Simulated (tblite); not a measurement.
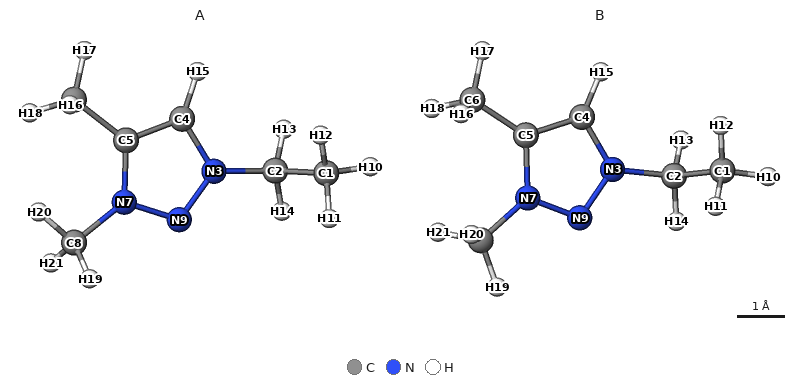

Two geometries of C6H12N3 (charge +1), drawn at one scale. One is the start of a relaxation, the other its converged end. The picture is a ball-and-stick view, seen from a free direction.

Computed with GFN2-xTB geometry optimisation, gas phase (tblite 0.8.0). 

### Which one is relaxed?

Structure B is the relaxed one. Over 102 geometry steps the energy falls by 0.630 eV. The atom that moves furthest after the best rigid fit is H20 (1.02 Å). By element the largest moves are H 1.02 Å, C 0.15 Å, N 0.12 Å. Among the contacts that change: C6–H16 1.143 → 1.089 Å, N7–N9 1.345 → 1.302 Å, C2–H14 1.130 → 1.091 Å, C5–C6 1.511 → 1.474 Å. Bond angles that change, for instance: C4–C5–C6 124.9° → 132.2°, C2–N3–N9 127.8° → 120.8°, C4–C5–N7 110.3° → 104.3°. Among other motions, torsion angles change about N7–C8 by about 50°. Cost: 0.71 s on 1 thread of Intel(R) Xeon(R) Platinum 8488C, on a shared host.
